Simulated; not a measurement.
# Levels of theory for the phonons of SrLiBr3 (built on the sites of a database entry of BaLiF3), part 2 of 4

Wanted: the same phonon run on SrLiBr3 (built on the sites of a database entry of BaLiF3) at several levels of theory.

DFT PBEsol, scalar-relativistic, plane waves, PAW (the session's first sound run).

So far. Step 4 (Tight relaxation): The forces vanish by symmetry and the pressure is 0.006 GPa, within the tolerances set. The cell now holds 25.37 Å³/atom.

The structure was built from a prototype and need not be the compound's stable phase.

## 5. Phonons at this level, cutoff 420 eV, spin none

Phonons at the base level, against which the other rungs are read.

input.yaml reads:

```yaml
crystal:
  lattice:
    - [5.0242462622, 0.0, 0.0]
    - [0.0, 5.0242462622, 0.0]
    - [0.0, 0.0, 5.0242462622]
  atoms:
    - { symbol: Sr, position: [0.0, 0.0, 0.0] }
    - { symbol: Li, position: [0.5, 0.5, 0.5] }
    - { symbol: Br, position: [0.0, 0.5, 0.5] }
    - { symbol: Br, position: [0.5, 0.5, 0.0] }
    - { symbol: Br, position: [0.5, 0.0, 0.5] }
kpoints:
  mp_grid: { grid: [4, 4, 4] }
hamiltonian:
  xc: pbesol
scf:
  occupations: { method: fixed }
output:
  eigenvalues: true
phonons:
  method: dfpt
  dielectric: true
  rigid_motions: translations
  raman: true
```

Started as:

```sh
dft run input.yaml --threads 8 --pin off --max-ram 14336MiB --backend cpu --events-out ev --progress --plain --runs-dir out
```

Numbers of over 12 decimals in the logs are rounded to 6 here.

Log:

```text
[...]
Crystal: 5 atoms, lattice volume = 126.827 Å³
Basis set: ecut = 420 eV, 2517 PW (Γ), exchange–correlation on 72×72×72 points (8 copies of the dense FFT grid, shifted against one another)
Bands: 22, of which v1, the nominal top of the filled ones, is band 17 counted from 1 (16 counted from 0)
Symmetry: 48 space group operations
k-points: 30 of 64 (irreducible under 2 space group operations, time reversal used)
[...]
SCF iter   1: F=—  HF=-11913.247525 eV  |F-HF|=—  |Δ(HF+E_count)|=         —  Δρ=2.41e-3  dr2=1.02e-2  ethr=1.77e-3  ⟨swp⟩=6.5  Hψ=3456  notcnv=0  defer=65
[...]
SCF iter   7: F=-11913.246848 eV  HF=-11913.246848 eV  |F-HF|=1.09e-11  |Δ(HF+E_count)|=   1.16e-9  Δρ=2.39e-7  dr2=6.37e-11  ethr=1.00e-12  ⟨swp⟩=18.4  Hψ=5997  notcnv=0
SCF 1 converged in 7 iterations: F = -11913.246848 eV  dr2 = 6.37e-11
[...]
DFPT response loops at Γ: preconditioner auto → none (the input reference at scf.mixing.eps_inf says where Resta's filter doesn't serve); β = 0.50; Broyden in place of MSR1
── the response to a field inside a basis, on 8×8×8 k-points: an SCF that follows is theirs, and a resumed run solves both again ──
Bands: 18, of which v1, the nominal top of the filled ones, is band 17 counted from 1 (16 counted from 0)
k-points: 20 of 512
[...]
Eigensolver: Dense (20 Hₖ)
SCF iter   1: F=—  HF=-11913.241730 eV  |F-HF|=—  |Δ(HF+E_count)|=         —  Δρ=7.20e-5  dr2=1.39e-6  ethr=1.00e-1
[...]
SCF iter   5: F=-11913.241735 eV  HF=-11913.241735 eV  |F-HF|=1.82e-12  |Δ(HF+E_count)|=  1.82e-10  Δρ=5.07e-8  dr2=5.34e-12  ethr=1.00e-12
SCF 1 converged in 5 iterations: F = -11913.241735 eV  dr2 = 5.34e-12
[...]
WARN: field response: ε∞ stands inside a basis, on 8×8×8 points; the force constants stand on the 4×4×4 k-mesh, whose period is 12.43 times the interband length at k = (0.0000, 0.0000, 0.0000), direct gap 2.989 eV, under 14: take them and everything formed from them as unconverged, and compare with a denser kpoints.mp_grid
SCF converged after 7 iterations
Free energy (F): -11913.246848 eV
[...]
Internal energy: -11913.246848 eV  (E = F + TS)
E sigma→0 (E₀):  -11913.246848 eV
Fermi energy:    4.522101 eV
[...]
--- Band table (eV; the first three rows and the last of 30) ---
  k-point 0: bands = [... 13 lower, 3.4228, 4.2752, 4.2752, 4.2752, 7.2643, 8.0247, 8.0247, 8.9539, ... 1 higher]
  k-point 1: bands = [... 13 lower, 3.1743, 3.5467, 4.0686, 4.0686, 8.2658, 8.5252, 8.8564, 9.0984, ... 1 higher]
  k-point 2: bands = [... 13 lower, 2.8681, 2.8681, 3.9039, 3.9039, 9.1364, 9.2707, 9.7695, 9.8181, ... 1 higher]
  k-point 29: bands = [... 13 lower, 4.3333, 4.5221, 4.5221, 4.5221, 8.0207, 9.0672, 9.0672, 9.0672, ... 1 higher]
--- Phonons (Γ-DFPT): 4 representative perturbations + reference, on 30 of 64 k-points (Σ response iterations 12) ---
  k mesh reduced under 2 symmetry operations, with k and −k counted as one. Each operation leaves every solved perturbation unchanged. A smaller set is not considered because the run solves the response to a homogeneous field
  ASR residual: 8.456e-4 → 0.000e0 eV/Å²; symmetrization residual: 1.379e-6 eV/Å²
  ASR residual per site (eV/Å²): 8.46e-4 2.59e-4 2.52e-4 2.52e-4 2.52e-4
  Γ frequencies (cm⁻¹): -62.07 -62.07 -62.07 0.00 0.00 0.00 23.87 23.87 23.87 116.77 116.77 116.77 327.17 327.17 327.17
  ε∞ (high-frequency dielectric tensor):
        4.005426     0.000000     0.000000
        0.000000     4.005426     0.000000
        0.000000     0.000000     4.005426
  softest optical mode at Γ: -62.07 cm⁻¹; the repairs (sum rule, projections) moved no ω² at Γ by more than (3.31 cm⁻¹)²
  Born effective charges Z* (e; rows j = field, columns β = displacement):
    site 0:
         2.94918   -0.00000    0.00000
         0.00000    2.94918    0.00000
        -0.00000    0.00000    2.94918
    site 1:
         1.13822   -0.00000    0.00000
         0.00000    1.13822    0.00000
         0.00000    0.00000    1.13822
    site 2:
        -1.23696   -0.00000   -0.00000
        -0.00000   -1.42522    0.00000
         0.00000   -0.00000   -1.42522
    site 3:
        -1.42522    0.00000   -0.00000
        -0.00000   -1.42522    0.00000
        -0.00000    0.00000   -1.23696
    site 4:
        -1.42522    0.00000    0.00000
         0.00000   -1.23696    0.00000
        -0.00000    0.00000   -1.42522
  Z* charge neutrality: 5.373e-4 e pre-enforcement
  solved inside a basis spanned on kpoints, on 8×8×8 k-points: ε∞ is read to err by 9.9e-3, Z* by 1.1e-2 e (field_mesh: kpoints solves on kpoints); Z* is corrected for what the basis lacks
  Raman tensors (in the event stream and the table raman_tensors.tsv): an entry may err by 2.9e-3 Å², one of the second-order susceptibility by 6.5e-20 pm/V (basis, points and sum rule); their sum over the sites missed zero by 3.492e-20 Å² ahead of its enforcement
  optical modes at Γ without the LO–TO term, one row a degenerate level:
      ω (cm⁻¹)  modes    IR ((D/Å)²/amu)  static Raman (Å⁴/amu)  depolarisation
        -62.07      3            10.2257                 0.0000               —
         23.87      3             0.0000                 0.0000               —
        116.77      3             0.9436                 0.0000               —
        327.17      3            13.4658                 0.0000               —
  optical modes at Γ + LO–TO along q̂ = [1.0000, 0.0000, 0.0000]:
      ω (cm⁻¹)  modes    IR ((D/Å)²/amu)  static Raman (Å⁴/amu)  depolarisation
        -62.07      2             6.8171                 0.0000               —
         23.87      3             0.0000                 0.0000               —
         81.00      1             1.4866                 0.0000               —
        116.77      2             0.6290                 0.0000               —
        127.63      1             1.0597                 0.0000               —
        327.17      2             8.9772                 0.0000               —
        358.40      1             5.6655                 0.0000               —
  optical modes at Γ + LO–TO along q̂ = [0.0000, 1.0000, 0.0000]:
      ω (cm⁻¹)  modes    IR ((D/Å)²/amu)  static Raman (Å⁴/amu)  depolarisation
        -62.07      2             6.8171                 0.0000               —
         23.87      3             0.0000                 0.0000               —
         81.00      1             1.4866                 0.0000               —
        116.77      2             0.6290                 0.0000               —
        127.63      1             1.0597                 0.0000               —
        327.17      2             8.9772                 0.0000               —
        358.40      1             5.6655                 0.0000               —
  optical modes at Γ + LO–TO along q̂ = [0.0000, 0.0000, 1.0000]:
      ω (cm⁻¹)  modes    IR ((D/Å)²/amu)  static Raman (Å⁴/amu)  depolarisation
        -62.07      2             6.8171                 0.0000               —
         23.87      3             0.0000                 0.0000               —
         81.00      1             1.4866                 0.0000               —
        116.77      2             0.6290                 0.0000               —
        127.63      1             1.0597                 0.0000               —
        327.17      2             8.9772                 0.0000               —
        358.40      1             5.6655                 0.0000               —
```

It took 76 s on 8 threads of Arm Neoverse V1, shared host; peak memory 2 GiB.

This step gave:

| Property | Result |
| --- | --- |
| sum-rule residual before enforcement | 8.46e-4 eV/Å² |
| miss of the charge sum rule | 5.37e-4 e |
| estimated error of the dielectric tensor | 0.009899 |
| estimated error of the Born charges | 0.01091 e |
| point group | m-3m |
| highest optical mode at the zone centre (no LO-TO term) | 327.2 cm⁻¹ |
| lowest optical zone-centre mode | -62.07 cm⁻¹ |
| mean high-frequency dielectric constant | 4.005 |
| largest Born charge (third of the trace) | 2.949 e |
| top of the zone-centre spectrum with the field | 358.4 cm⁻¹ |

Without the LO-TO term. Patterns of degenerate modes are one choice out of their space. The modes at Γ (shares of kinetic energy by element, %) (negative means imaginary):

```
mode  frequency (cm⁻¹)  symmetry  Sr %  Li %  Br %
   1             -62.1       T1u    73     0    27
   2             -62.1       T1u    73     0    27
   3             -62.1       T1u    73     0    27
   4               0.0  acoustic    26     2    72
   5               0.0  acoustic    26     2    72
   6               0.0  acoustic    26     2    72
   7              23.9       T2u     0     0   100
   8              23.9       T2u     0     0   100
   9              23.9       T2u     0     0   100
  10             116.8       T1u     1     9    90
  11             116.8       T1u     1     9    90
  12             116.8       T1u     1     9    90
  13             327.2       T1u     0    89    11
  14             327.2       T1u     0    89    11
  15             327.2       T1u     0    89    11
```

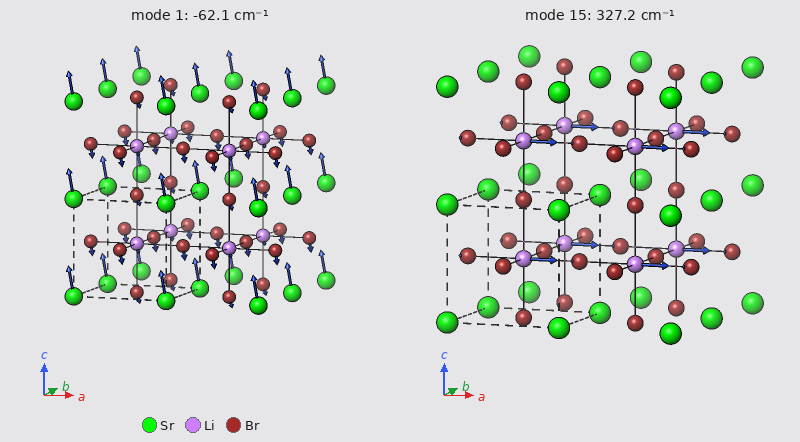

Displacement patterns of modes 1 and 15 at Γ; arrows are exaggerated. 2×2×2 cells are drawn. Some periodic images of atoms are drawn too.

Optical modes at the zone centre, without and with the macroscopic field of the longitudinal modes; each column is sorted by frequency, so a row need not hold one and the same mode. Modes with and without the field, by row:

```
rank among optical modes  no field (cm⁻¹)  q along (1, 0, 0) (cm⁻¹)
                       1            -62.1                     -62.1
                       2            -62.1                     -62.1
                       3            -62.1                      23.9
                       4             23.9                      23.9
                       5             23.9                      23.9
                       6             23.9                        81
                       7            116.8                     116.8
                       8            116.8                     116.8
                       9            116.8                     127.6
                      10            327.2                     327.2
                      11            327.2                     327.2
                      12            327.2                     358.4
```

High-frequency dielectric tensor:

```
4.01 0.00 0.00
0.00 4.01 0.00
0.00 0.00 4.01
```

Born charge (rows field, columns displacement) (e), principal values of the symmetric part by kind of site:

```
atom  atoms with these values    low  middle   high   mean
 Sr1                        1   2.95    2.95   2.95   2.95
 Li2                        1   1.14    1.14   1.14   1.14
 Br3                        3  -1.43   -1.43  -1.24  -1.36
```

In full for Sr1:

```
2.95 0.00 0.00
0.00 2.95 0.00
0.00 0.00 2.95
```

Transverse modes; imaginary modes are left out. Infrared lines, with heights relative to the strongest:

```
position (cm⁻¹)  label  relative intensity
             24    T2u                 0.0
            117    T1u                 7.0
            327    T1u                 100
```

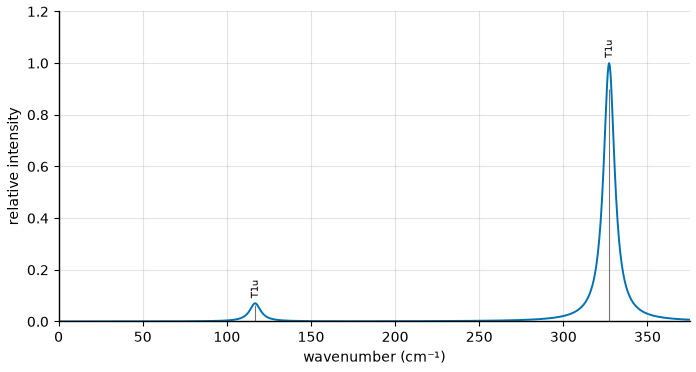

The infrared spectrum, broadened with Lorentzians of width 8 cm⁻¹; bars mark the lines.

Acoustic zeros apart, the lowest mode solved is imaginary, 62.1i cm⁻¹, so the energy falls along it.

The log warns of the k mesh: “the force constants stand on the 4×4×4 k-mesh, whose period is 12.43 times the interband length at k = (0.0000, 0.0000, 0.0000), direct gap 2.989 eV, under 14: take them and everything formed from them as unconverged”.

## 6. Relaxation at the next level, cutoff 420 eV, spin none

LDA is the simplest rung. It overbinds, so a smaller cell is to be expected. The cell is relaxed at this level first, starting from the base cell; the level goes from PBEsol, PAW to LDA, PAW.

This step: DFT LDA, scalar-relativistic, plane waves, PAW.

input.yaml, the sections that differ from step 5:

```yaml
hamiltonian:
  xc: lda
output:
  forces: true
  stress: true
  eigenvalues: true
  write_density: true
  write_potential: true
  elf: true
  volumetric_format: npy
relax:
  adjacent_minimum: "off"
  f_tol: 0.001
  max_steps: 60
  cell: { stress_tol: 0.01 }
# crystal, kpoints, scf: as in step 5
# phonons: removed
```

Log:

```text
[...]
Crystal: 5 atoms, lattice volume = 126.827 Å³
Basis set: ecut = 420 eV, 2517 PW (Γ)
Bands: 22, of which v1, the nominal top of the filled ones, is band 17 counted from 1 (16 counted from 0)
Symmetry: 48 space group operations
[...]
k-points: 10 of 64
[...]
--- Relaxed structure (2 steps of the walk, 2 accepted, 1 SCFs on fresh bases) ---
[...]
cell:  # Å, volume = 120.4408 Å³
    - [4.938457, 0, 0]
    - [0, 4.938457, 0]
    - [0, 0, 4.938457]
  atoms:
    - { symbol: Sr, position: [0, 0, 0] }
    - { symbol: Li, position: [0.5, 0.5, 0.5] }
    - { symbol: Br, position: [0, 0.5, 0.5] }
    - { symbol: Br, position: [0.5, 0.5, 0] }
    - { symbol: Br, position: [0.5, 0, 0.5] }
[key lines of the parts left out:]
SCF converged after 6 iterations
Free energy (F): -11736.288713 eV
Fermi energy:    4.923671 eV
P = ⅓ Tr σ = -0.0058 GPa (-0.058 kbar)
```

The job ended after 1.5 s (8 threads; peak memory 0.45 GiB).

Relaxation path:

```
step  energy less that of the first step (eV)  largest force component (eV/Å)  pressure (GPa)  volume (Å³)
   1                                   0.0000                          0.0000           -1.72       126.83
   2                                  -0.0370                          0.0000           -0.01       120.44
  3*                                  -0.0361                          0.0000           -0.01       120.44
```

Relaxation steps marked * repeat the geometry before them on a plane-wave basis chosen anew for their cell, so energy and pressure can jump there.

The run keeps the 48 symmetry operations that it works with, so distortions that break them were not tested.

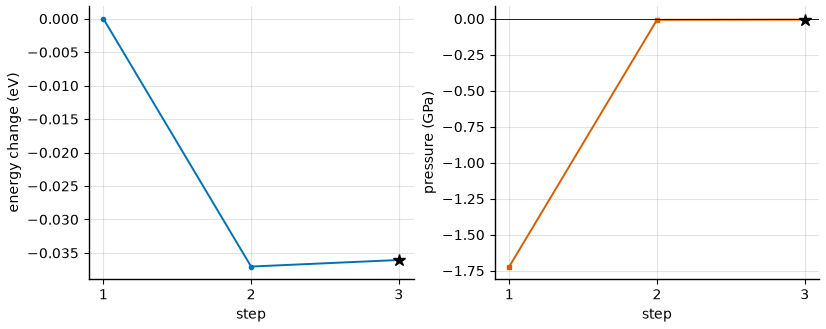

Energy and pressure along the relaxation. Stars mark steps on a basis chosen anew.

```
conventional cell, symmetrised  before  after  change
                         a (Å)   5.024  4.938  -1.7 %
                         b (Å)   5.024  4.938  -1.7 %
                         c (Å)   5.024  4.938  -1.7 %
              volume (Å³/atom)   25.37  24.09  -5.0 %
```

The relaxed structure:

```xyz
5
Lattice="4.9385 0.0000 0.0000 0.0000 4.9385 0.0000 0.0000 0.0000 4.9385" Properties=species:S:1:pos:R:3 pbc="T T T"
Sr    0.0000    0.0000    0.0000
Li    2.4692    2.4692    2.4692
Br    0.0000    2.4692    2.4692
Br    2.4692    2.4692    0.0000
Br    2.4692    0.0000    2.4692
```

This step gave:

* pressure: -0.005764 GPa
* gap on the k-mesh: 2.680 eV
* volume per atom: 24.09 Å³
* direct gap on mesh: 2.955 eV

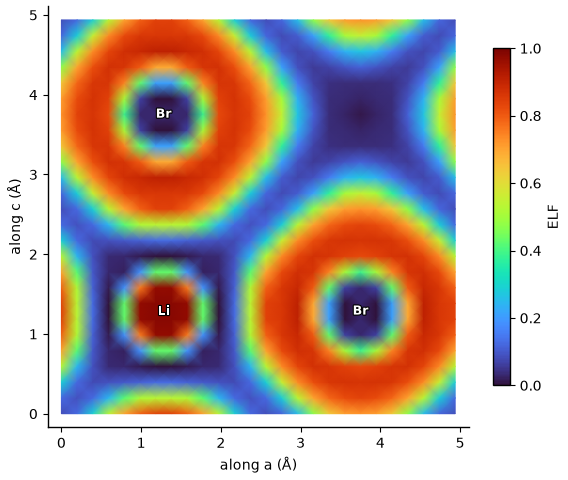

ELF in the ac plane at fractional y = 0.500, with atoms of Li and Br within 0.2 Å of it. It is the smooth field of the valence electrons, not physical close to the nuclei. The map starts off the cell's origin, so that atoms lie inside it.

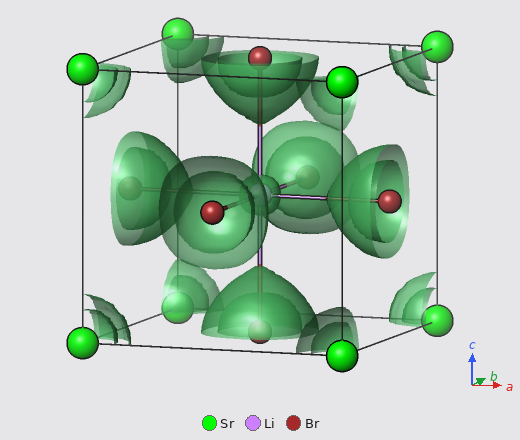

Surface of ELF = 0.85.

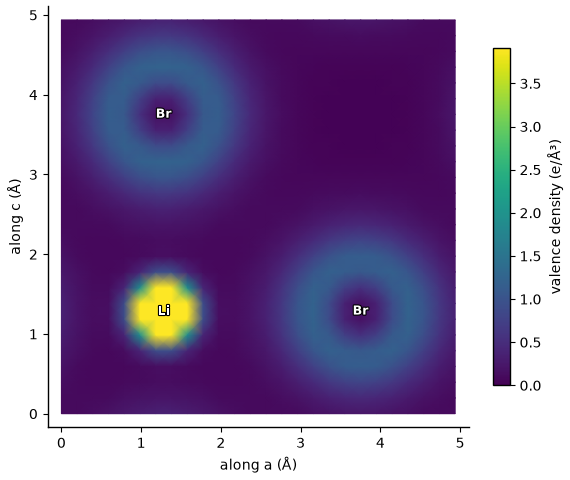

Valence density in the ac plane at fractional y = 0.500, with atoms of Li and Br within 0.2 Å of it. It is the smooth field of the valence electrons, not physical close to the nuclei. The map starts off the cell's origin, so that atoms lie inside it.

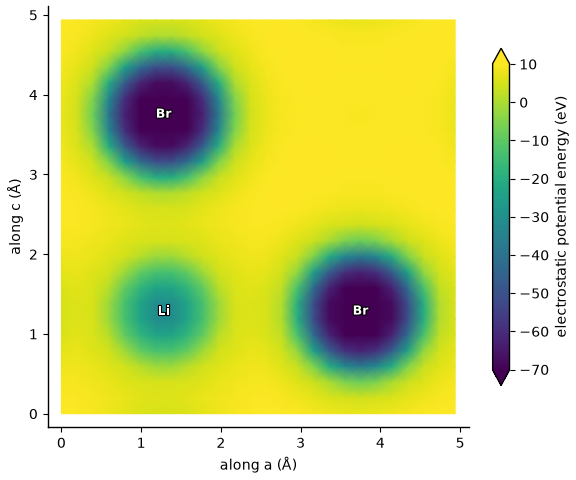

Electrostatic potential energy in the ac plane at fractional y = 0.500, with atoms of Li and Br within 0.2 Å of it. With pseudopotentials it is smooth inside the atoms' cores, unlike the true potential. The map starts off the cell's origin, so that atoms lie inside it.

The volume is 24.09 Å³/atom, -5.0 % against the base level.

The cell shrank by 5.0 % in volume.

## 7. Phonons at this level, cutoff 420 eV, spin none (run 2)

Phonons at this level's own cell.

input.yaml reads:

```yaml
crystal:
  lattice:
    - [4.9384566345, 0.0, 0.0]
    - [0.0, 4.9384566345, 0.0]
    - [0.0, 0.0, 4.9384566345]
  atoms:
    - { symbol: Sr, position: [0.0, 0.0, 0.0] }
    - { symbol: Li, position: [0.5, 0.5, 0.5] }
    - { symbol: Br, position: [0.0, 0.5, 0.5] }
    - { symbol: Br, position: [0.5, 0.5, 0.0] }
    - { symbol: Br, position: [0.5, 0.0, 0.5] }
kpoints:
  mp_grid: { grid: [4, 4, 4] }
hamiltonian:
  xc: lda
scf:
  occupations: { method: fixed }
output:
  eigenvalues: true
phonons:
  method: dfpt
  dielectric: true
  rigid_motions: translations
  raman: true
```

Log:

```text
[...]
Crystal: 5 atoms, lattice volume = 120.441 Å³
Basis set: ecut = 420 eV, 2373 PW (Γ), exchange–correlation on 72×72×72 points (8 copies of the dense FFT grid, shifted against one another)
Bands: 22, of which v1, the nominal top of the filled ones, is band 17 counted from 1 (16 counted from 0)
Symmetry: 48 space group operations
k-points: 30 of 64 (irreducible under 2 space group operations, time reversal used)
[...]
optical modes at Γ + LO–TO along q̂ = [0.0000, 0.0000, 1.0000]:
      ω (cm⁻¹)  modes    IR ((D/Å)²/amu)  static Raman (Å⁴/amu)  depolarisation
[...]
121.02      2             0.7308                 0.0000               —
        133.19      1             1.1970                 0.0000               —
        346.14      2             8.7646                 0.0000               —
        375.26      1             5.4564                 0.0000               —
[key lines of the parts left out:]
SCF converged after 8 iterations
Free energy (F): -11736.288712 eV
Fermi energy:    4.923672 eV
```

It took 71 s on 8 threads; peak memory 2 GiB.

Without the LO-TO term. Patterns of degenerate modes are one choice out of their space. The modes at Γ (shares of kinetic energy by element, %) (negative means imaginary):

```
mode  frequency (cm⁻¹)  symmetry  Sr %  Li %  Br %
   1             -58.3       T1u    73     0    27
   2             -58.3       T1u    73     0    27
   3             -58.3       T1u    73     0    26
   4               0.0  acoustic    26     2    72
   5               0.0  acoustic    26     2    72
   6               0.0  acoustic    26     2    72
   7              29.7       T2u     0     0   100
   8              29.7       T2u     0     0   100
   9              29.7       T2u     0     0   100
  10             121.0       T1u     1     9    90
  11             121.0       T1u     1     9    90
  12             121.0       T1u     1     9    90
  13             346.1       T1u     0    89    11
  14             346.1       T1u     0    89    11
  15             346.1       T1u     0    89    11
```

The highest optical mode at the zone centre (no LO-TO term) is 346.1 cm⁻¹, +19.0 cm⁻¹ against the base run, at a volume -5.0 % from the base. Acoustic zeros apart, the lowest mode solved is imaginary, 58.3i cm⁻¹, so the energy falls along it.

The log warns of the k mesh: “the force constants stand on the 4×4×4 k-mesh, whose period is 12.16 times the interband length at k = (0.0000, 0.0000, 0.0000), direct gap 2.955 eV, under 14: take them and everything formed from them as unconverged”.

(Part 2 of 4 ends here.)

[Logs are printed without paths, hosts, clocks, repeated set-up lines and the standing remarks that a program may print on its own settings, such as how far it seeks lower states.]

[Hosts, paths, dates, database ids (printed as entryN), source tags and the programs' standing remarks are cut or masked in the printed files.]
